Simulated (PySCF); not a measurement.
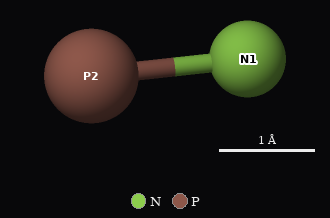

**Figure 1.** The starting structure (ball-and-stick view, seen at an oblique angle; atoms are numbered from 1 in the order of the input). Bond lengths as drawn: N–P 1.67 Å.

## Geometry relaxation, with input and output: PN

System: PN (phosphorous nitride), SMILES N#P.
Method: HF/DZVP2, RHF, SS(V)PE solvent cyclohexane (PySCF 2.14.0).

The atoms were displaced at random from an optimised geometry. Figures and captions count atoms from 1; the log counts them from 0 in places.

**Log**
```
#|     Arguments passed to driver run_optimizer():      |#
customengine              <pyscf.geomopt.geometric_solver.PySCFEngine object>
maxiter                   100
----------------------------------------------------------
Custom engine selected.
Bonds will be generated from interatomic distances less than 1.20 times sum of covalent radii
6 internal coordinates being used (instead of 6 Cartesians)
Internal coordinate system (atoms numbered from 1):
Distance 1-2
Translation-X 1-2
Translation-Y 1-2
Translation-Z 1-2
Rotation-A 1-2
Rotation-B 1-2
Rotation-C 1-2
<class 'geometric.internal.Distance'> : 1
<class 'geometric.internal.TranslationX'> : 1
<class 'geometric.internal.TranslationY'> : 1
<class 'geometric.internal.TranslationZ'> : 1
<class 'geometric.internal.RotationA'> : 1
<class 'geometric.internal.RotationB'> : 1
<class 'geometric.internal.RotationC'> : 1
> ===== Optimization Info: ====
> Job type: Energy minimization
> Maximum number of optimization cycles: 100
> Initial / maximum trust radius (Angstrom): 0.100 / 0.300
> Convergence Criteria:
> Will converge when all 5 criteria are reached:
>  |Delta-E| < 1.00e-06
>  RMS-Grad  < 3.00e-04
>  Max-Grad  < 4.50e-04
>  RMS-Disp  < 1.20e-03
>  Max-Disp  < 1.80e-03
> === End Optimization Info ===

Geometry optimization cycle 1
Cartesian coordinates (Angstrom)
 Atom        New coordinates             dX        dY        dZ
   N  -0.021097   0.021766  -0.140904    0.000000  0.000000  0.000000
   P  -0.003994  -0.061961   1.523971    0.000000  0.000000  0.000000

WARN: PCM is an experimental feature. It is still in testing.
Features and APIs may be changed in the future.

Found SAP basis sapgrasplarge
converged SCF energy = -395.075420666677
--------------- PCMDFRHF_Scanner (+PCM) gradients ---------------
         x                y                z
0 N    -0.0021937465     0.0107387228    -0.2136011239
1 P     0.0021937465    -0.0107387228     0.2136011239
----------------------------------------------
cycle 1: E = -395.075420667  dE = -395.075  norm(grad) = 0.302475
Step    0 : Gradient = 2.139e-01/2.139e-01 (rms/max) Energy = -395.0754206667
Hessian Eigenvalues: 5.00000e-02 5.00000e-02 5.00000e-02 ... 5.00000e-02 5.00000e-02 4.01648e-01

Geometry optimization cycle 2
Cartesian coordinates (Angstrom)
 Atom        New coordinates             dX        dY        dZ
   N  -0.020074   0.016760  -0.041035    0.001023 -0.005006  0.099869
   P  -0.005018  -0.056954   1.424102   -0.001023  0.005006 -0.099869

WARN: PCM is an experimental feature. It is still in testing.
Features and APIs may be changed in the future.

converged SCF energy = -395.126800889995
--------------- PCMDFRHF_Scanner (+PCM) gradients ---------------
         x                y                z
0 N    -0.0002036564     0.0009931365    -0.0198509332
1 P     0.0002036564    -0.0009931365     0.0198509332
----------------------------------------------
cycle 2: E = -395.12680089  dE = -0.0513802  norm(grad) = 0.02811
Step    1 : Displace = 1.000e-01/1.000e-01 (rms/max) Trust = 1.000e-01 (=) Grad = 1.988e-02/1.988e-02 (rms/max) E (change) = -395.1268008900 (-5.138e-02) Quality = 0.985
Hessian Eigenvalues: 5.00000e-02 5.00000e-02 5.00000e-02 ... 5.00000e-02 5.00000e-02 5.13316e-01

Geometry optimization cycle 3
Cartesian coordinates (Angstrom)
 Atom        New coordinates             dX        dY        dZ
   N  -0.019975   0.016351  -0.030797    0.000099 -0.000409  0.010237
   P  -0.005117  -0.056546   1.413864   -0.000099  0.000409 -0.010237

WARN: PCM is an experimental feature. It is still in testing.
Features and APIs may be changed in the future.

converged SCF energy = -395.126896240845
--------------- PCMDFRHF_Scanner (+PCM) gradients ---------------
         x                y                z
0 N     0.0001604792    -0.0007899635     0.0155818856
1 P    -0.0001604792     0.0007899635    -0.0155818856
----------------------------------------------
cycle 3: E = -395.126896241  dE = -9.53508e-05  norm(grad) = 0.0220656
Step    2 : Displace = 1.025e-02/1.025e-02 (rms/max) Trust = 1.414e-01 (+) Grad = 1.560e-02/1.560e-02 (rms/max) E (change) = -395.1268962408 (-9.535e-05) Quality = 0.248
Hessian Eigenvalues: 4.99998e-02 5.00000e-02 5.00000e-02 ... 5.00000e-02 5.00000e-02 9.16255e-01

Geometry optimization cycle 4
Cartesian coordinates (Angstrom)
 Atom        New coordinates             dX        dY        dZ
   N  -0.020023   0.016613  -0.035295   -0.000049  0.000262 -0.004498
   P  -0.005068  -0.056807   1.418362    0.000049 -0.000262  0.004498

WARN: PCM is an experimental feature. It is still in testing.
Features and APIs may be changed in the future.

converged SCF energy = -395.127023887055
--------------- PCMDFRHF_Scanner (+PCM) gradients ---------------
         x                y                z
0 N    -0.0000046755     0.0000198472    -0.0004814108
1 P     0.0000046755    -0.0000198472     0.0004814108
----------------------------------------------
cycle 4: E = -395.127023887  dE = -0.000127646  norm(grad) = 0.000681428
Step    3 : Displace = 4.506e-03/4.506e-03 (rms/max) Trust = 5.123e-03 (-) Grad = 4.818e-04/4.818e-04 (rms/max) E (change) = -395.1270238871 (-1.276e-04) Quality = 0.961
Hessian Eigenvalues: 4.99996e-02 5.00000e-02 5.00000e-02 ... 5.00000e-02 5.00000e-02 9.44552e-01

Geometry optimization cycle 5
Cartesian coordinates (Angstrom)
 Atom        New coordinates             dX        dY        dZ
   N  -0.020027   0.016685  -0.035156   -0.000003  0.000072  0.000139
   P  -0.005065  -0.056880   1.418223    0.000003 -0.000072 -0.000139

WARN: PCM is an experimental feature. It is still in testing.
Features and APIs may be changed in the future.

converged SCF energy = -395.127024013981
--------------- PCMDFRHF_Scanner (+PCM) gradients ---------------
         x                y                z
0 N     0.0000000155    -0.0000014353    -0.0000096367
1 P    -0.0000000155     0.0000014353     0.0000096367
----------------------------------------------
cycle 5: E = -395.127024014  dE = -1.26925e-07  norm(grad) = 1.37787e-05
```

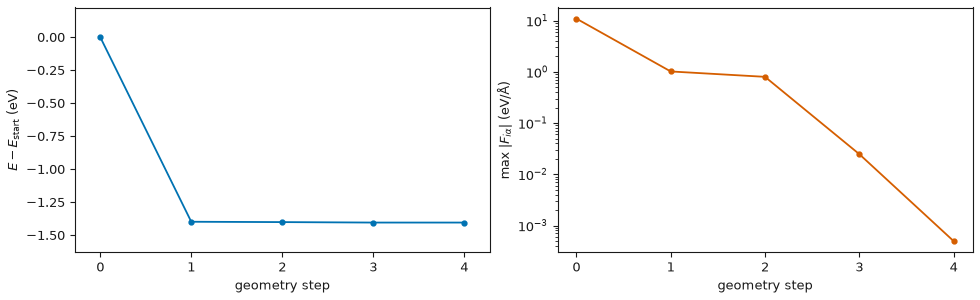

**Figure 2.** Progress of the relaxation, step by step (steps are counted from 0).

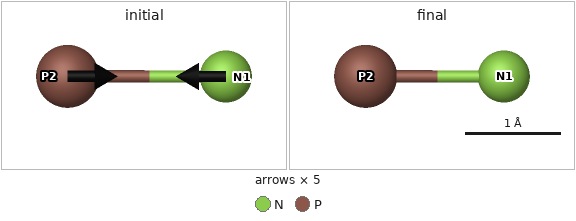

**Figure 3.** Before (left) and after (right) the relaxation, at one scale (ball-and-stick view, seen at a tilt). The black arrows give the displacements, magnified 5 times. The largest moves after the best rigid fit, 0.11 Å, are those of N1 and P2. By element the largest moves are N 0.11 Å, P 0.11 Å. Among the contacts that change: N1–P2 1.667 → 1.455 Å. The energy falls by 1.404 eV in 4 geometry steps. The largest force component goes from 11 to 0.0005 eV/Å. (Atoms are counted from 1 in the order of the input.)

```
Step    4 : Displace = 1.350e-04/1.350e-04 (rms/max) Trust = 7.245e-03 (+) Grad = 9.743e-06/9.743e-06 (rms/max) E (change) = -395.1270240140 (-1.269e-07) Quality = 1.027
Hessian Eigenvalues: 4.99996e-02 5.00000e-02 5.00000e-02 ... 5.00000e-02 5.00000e-02 9.44552e-01
Converged! =D

converged: True
N          -0.02002672        0.01668487       -0.03515629
P          -0.00506475       -0.05687958        1.41822338

WARN: PCM is an experimental feature. It is still in testing.
Features and APIs may be changed in the future.

Found SAP basis sapgrasplarge
converged SCF energy = -395.127024014212
E(HF) = -395.127024014
```

**Trajectory as extended XYZ (Å, eV, eV/Å), 5 frames, from step=0 to step=4**
```
2
Properties=species:S:1:pos:R:3:forces:R:3 step=0 energy=-10750.54987
N    -0.0211    0.0218   -0.1409    0.1128  -0.5522  10.9838
P    -0.0040   -0.0620    1.5240   -0.1128   0.5522 -10.9838
2
Properties=species:S:1:pos:R:3:forces:R:3 step=1 energy=-10751.94800
N    -0.0201    0.0168   -0.0410    0.0105  -0.0511   1.0208
P    -0.0050   -0.0570    1.4241   -0.0105   0.0511  -1.0208
2
Properties=species:S:1:pos:R:3:forces:R:3 step=2 energy=-10751.95059
N    -0.0200    0.0164   -0.0308   -0.0083   0.0406  -0.8013
P    -0.0051   -0.0565    1.4139    0.0083  -0.0406   0.8013
2
Properties=species:S:1:pos:R:3:forces:R:3 step=3 energy=-10751.95406
N    -0.0200    0.0166   -0.0353    0.0002  -0.0010   0.0248
P    -0.0051   -0.0568    1.4184   -0.0002   0.0010  -0.0248
2
Properties=species:S:1:pos:R:3:forces:R:3 step=4 energy=-10751.95407
N    -0.0200    0.0167   -0.0352    0.0000   0.0001   0.0005
P    -0.0051   -0.0569    1.4182    0.0000  -0.0001  -0.0005
```

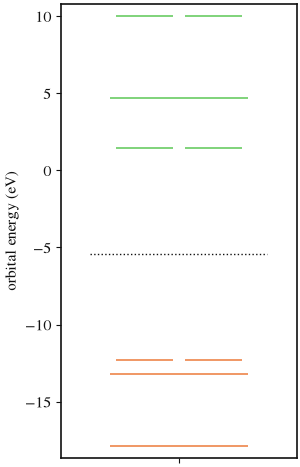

**Figure 4.** Orbital energies near the frontier; the dotted line parts filled from empty levels, and levels within 0.02 eV of each other stand side by side. Highest filled −12.30 eV, lowest empty 1.44 eV, 13.74 eV apart.

This output came from the following input.

**Input file (input.py)**
```python
from pyscf import gto, solvent
from pyscf.geomopt.geometric_solver import kernel as optimise

molecule = gto.M(
    atom='''
N     -0.039868     0.041132    -0.266270
P     -0.007548    -0.117089     2.879888
''',
    max_memory=1860,
    verbose=3,
    unit='bohr',
    basis='dzvp2',
    spin=0,
)

calc0 = molecule.RHF()
calc0 = calc0.density_fit(auxbasis='def2-universal-jkfit')
calc0 = calc0.PCM()
calc0.with_solvent.method = 'SS(V)PE'
calc0.with_solvent.eps = 2.0165  # cyclohexane
calc0.diis_space = 12
calc0.init_guess = 'sap'
converged, mol_eq = optimise(calc0, maxsteps=100)
print('converged:', converged)
print(mol_eq.tostring())

calc0.reset(mol_eq)
molecule = mol_eq
calc0.kernel()
e_tot = calc0.e_tot
print('E(%s) = %.9f' % ('HF', e_tot))
```

Launched with:
```bash
OMP_NUM_THREADS=1 python input.py
```

**Key numbers**

```csv
quantity,value
outcome,converged
total energy,−395.127024 hartree
solvation energy,−0.004735 hartree
basis functions,32
HOMO,−12.30 eV
LUMO,1.44 eV
dipole moment,3.74 D
hardware,"1 thread of Arm Neoverse V2, 24 GiB of memory available, shared host"
wall time,6 s
peak memory,0.19 GiB
```

**Remarks**

Settings noted for this run: tied set to false; guess set to sap (from minao); diis_space set to 12.
